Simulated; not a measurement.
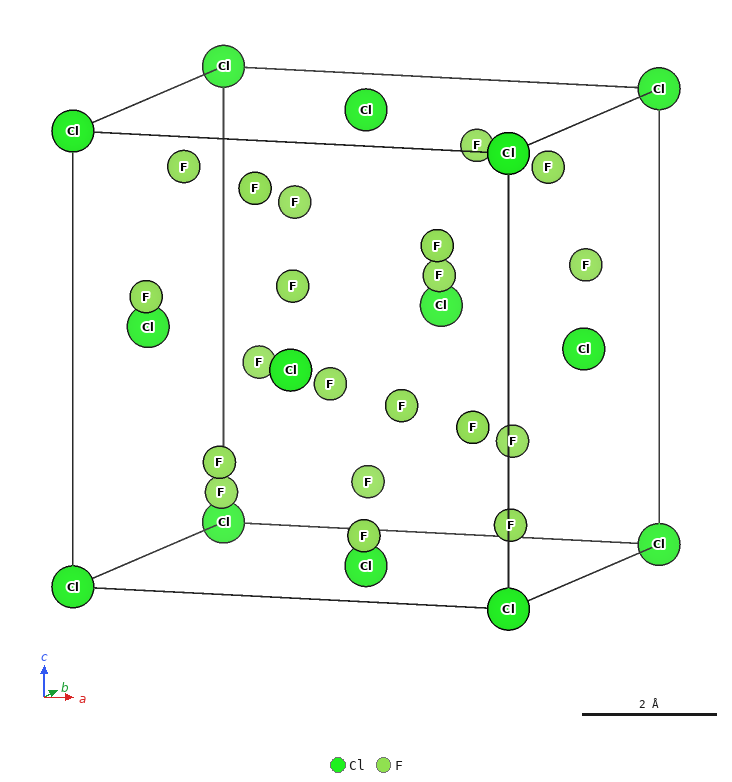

Fig. 1: The input geometry (ball-and-stick view of the cell 4 times as large as that of the calculation, set on its symmetry axes, seen slightly off an axis).

**Single-point calculation, with input and output: ClF$_{5}$ (part 1 of 2)**

ClF$_{5}$ (6 atoms in the cell), computed with DFT PBE, scalar-relativistic, plane waves, PAW, spin-polarised.

The structure was made by swapping elements on the sites of another compound; it need not be a known phase. It belongs to a series of runs on one base structure; here: Be5Au type (F-43m, No. 216). Figures and captions count atoms from 1; the log counts them from 0 in places.

## The input
```yaml
crystal:
  lattice:
    - [0.0, 3.4395971804, 3.4395971804]
    - [3.4395971804, 0.0, 3.4395971804]
    - [3.4395971804, 3.4395971804, 0.0]
  atoms:
    - { symbol: Cl, position: [0.0, 0.0, 0.0] }
    - { symbol: F, position: [0.375, 0.875, 0.375], spin: 1.0 }
    - { symbol: F, position: [0.375, 0.375, 0.875], spin: 1.0 }
    - { symbol: F, position: [0.375, 0.375, 0.375], spin: 1.0 }
    - { symbol: F, position: [0.875, 0.375, 0.375], spin: 1.0 }
    - { symbol: F, position: [0.75, 0.75, 0.75], spin: 1.0 }
basis:
  ecutwfc: 420
kpoints:
  mp_grid: { grid: [4, 4, 4] }
hamiltonian:
  xc: pbe
scf:
  occupations: { method: gaussian, width: 0.1 }
  lower_state_search: "off"
output:
  forces: true
  stress: true
  eigenvalues: true
  populations: true
magnetization:
  spin_polarized: true
```

Run as:
```bash
dft run input.yaml --threads 1 --pin off --max-ram 2560MiB --backend cpu --events-out ev --progress --plain --runs-dir out
```

## What the program printed
```
Engine: dft, x86_64-unknown-linux-gnu
Pseudopotentials: kind: paw
Pseudopotential: Cl, paw, valence charge 7, recommended cutoff 420 eV (normal), Cl.paw
Pseudopotential: F, paw, valence charge 7, recommended cutoff 420 eV (normal), F.paw
Functional definition: PBE
  parameter kappa = 0.804
  parameter beta = 0.06672455060314922
  exchange = pbe_x(kappa = kappa, mu = beta*pi^2/3)
  correlation = pbe_c(beta = beta)
Crystal: 6 atoms, lattice volume = 81.387 Å³
Basis set: ecut = 420 eV, 1639 PW (Γ), exchange–correlation on 72×72×72 points (8 copies of the dense FFT grid, shifted against one another)
Bands: 30, of which v1, the nominal top of the filled ones, is band 21 counted from 1 (20 counted from 0)
Symmetry: 24 space group operations
Space group: F-43m (ITA 216), of the structure as read, at distance tolerance 4.3e-5 Å
Magnetic group: BNS 216.74 (UNI 1576), of the structure as read, at distance tolerance 4.3e-5 Å
k-points: 8 of 64 (time reversal used)
Non-local potential: Cl, projectors of the file, l = 0: 2, l = 1: 2, l = 2: 2
Non-local potential: F, projectors of the file, l = 0: 2, l = 1: 2, l = 2: 1
PAW form: soft (Blöchl's): semilocal exchange-correlation on the pseudo side does not see the compensation charge
PAW one-centre angular grid: Cl, 110 points (default); XC on 64 Gauss nodes
PAW one-centre angular grid: F, 110 points (default); XC on 64 Gauss nodes
Starting moments: Σ|m| = 5 μB on 5 of 6 sites
Initial wavefunctions: pseudopotential atomic-orbital guess
Functional: x = pbe(κ = 0.804, μ = 0.2195149727645171), c = pbe(β = 0.06672455060314922)
```

Timing: the PBE single point behind this (6 atoms in its input) needed 9.9 s of wall time on one thread of Intel Xeon at 2.7 GHz, with a peak memory of 0.34 GiB. The host was shared with other jobs. The program was a development build.
